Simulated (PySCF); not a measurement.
# C6H9AlO (SMILES CC#C/C=C/[O][AlH][CH3]): what the fields show

```yaml
atoms:
  - { symbol: C, position_ang: [4.7621, 0.2274, 0.0664] }
  - { symbol: C, position_ang: [3.3497, -0.0810, 0.0882] }
  - { symbol: C, position_ang: [2.1721, -0.3281, 0.1082] }
  - { symbol: C, position_ang: [0.8040, -0.6580, 0.1406] }
  - { symbol: C, position_ang: [-0.1566, 0.2037, -0.1937] }
  - { symbol: O, position_ang: [-1.4682, -0.1012, -0.1662] }
  - { symbol: Al, position_ang: [-3.0418, -0.6172, -0.0822] }
  - { symbol: C, position_ang: [-4.5784, 0.5549, -0.5563] }
  - { symbol: H, position_ang: [4.9167, 1.2541, -0.2654] }
  - { symbol: H, position_ang: [5.1851, 0.1117, 1.0647] }
  - { symbol: H, position_ang: [5.2826, -0.4462, -0.6150] }
  - { symbol: H, position_ang: [0.5446, -1.6620, 0.4526] }
  - { symbol: H, position_ang: [0.0717, 1.2154, -0.5118] }
  - { symbol: H, position_ang: [-3.1756, -2.0686, 0.3921] }
  - { symbol: H, position_ang: [-4.5229, 0.9074, -1.5919] }
  - { symbol: H, position_ang: [-4.6147, 1.4543, 0.0677] }
  - { symbol: H, position_ang: [-5.5376, 0.0455, -0.4415] }
```

Geometry: GFN2-xTB.

Method: PySCF 2.14.0, PBE0/pcSseg-1, SCF density, gas phase, non-relativistic.

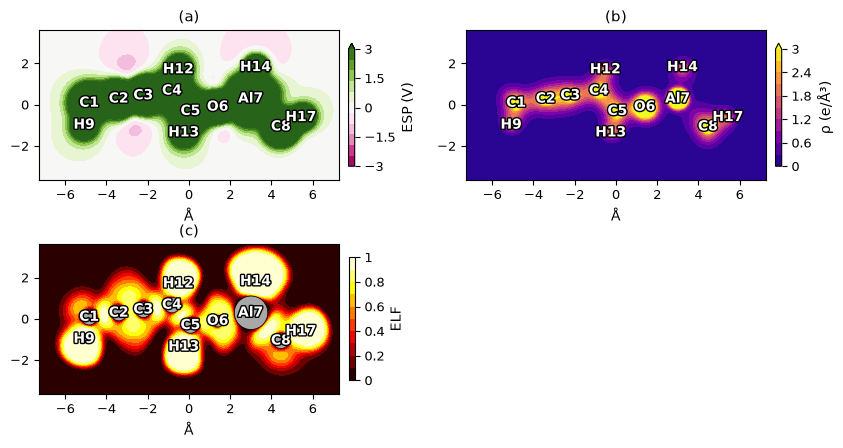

Figure 1. (a) molecular electrostatic potential; (b) total electron density; (c) ELF on the plane of atoms C5, C4 and H12. Grey discs cover the atomic cores in the ELF map.

> Interpret the plot.

Atoms in the plane: C, O, Al and H.
C–C (1.20 Å): ρ at the midpoint is about 2.7 e/Å³; the ELF peaks at about 0.85 between the atoms; a multiple bond.
C–O (1.35 Å): ρ at the midpoint is about 2.3 e/Å³, with its minimum of 1.9 e/Å³ about 0.5 Å from C; the ELF peaks at about 0.90 between the atoms (a polar covalent bond).
Al–O (1.66 Å): ρ at the midpoint is about 0.83 e/Å³; the ELF peaks at about 0.85 in the valence shell of O, 0.6 Å from its nucleus, and is about 0.30 at the midpoint.
C–Al (1.99 Å): the density is about 0.68 e/Å³ at the midpoint; the ELF peaks at about 0.95 between the atoms, as expected for a polar covalent bond.
C–H (1.08 Å): the density is about 2 e/Å³ at the midpoint; the ELF climbs to about 1 towards the hydrogen, as it does in any bond to H: an ordinary covalent bond to hydrogen.
The ELF also peaks beside O6, away from the bonds: lone-pair regions.
In this plane, outside the dense part of the molecule, the potential is most negative (−1.1 V) near C3.

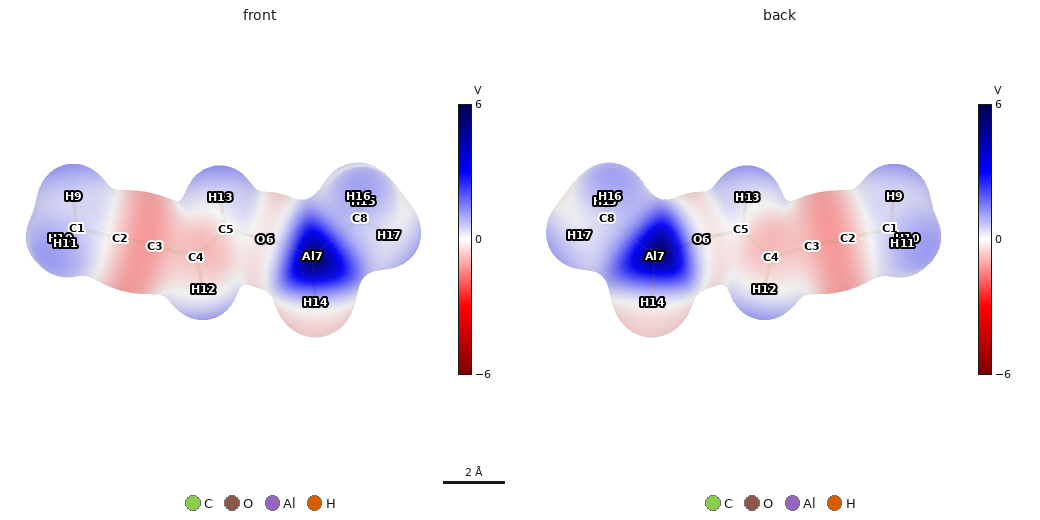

Figure 2. The molecular electrostatic potential painted on the density surface at 0.004 e/bohr³, seen from the front and from behind; red is negative and blue positive.

> Which sites attract a positive test charge, and which a negative one?

A positive charge is drawn to the negative regions and a negative charge to the positive ones. The most negative region (about −1.2 V) lies over C2 and C3, the most positive (about +5.1 V) over Al7.

> How polar is the molecule by this calculation?

Its dipole moment is 0.99 D.

Run time: the PBE0/pcSseg-1 NMR shielding run behind this (17 atoms in its input) needed 1.7 min of wall time on one thread of Intel Xeon at 2.5 GHz, with a peak memory of 0.82 GiB. The host was shared with other jobs, which can slow a run.
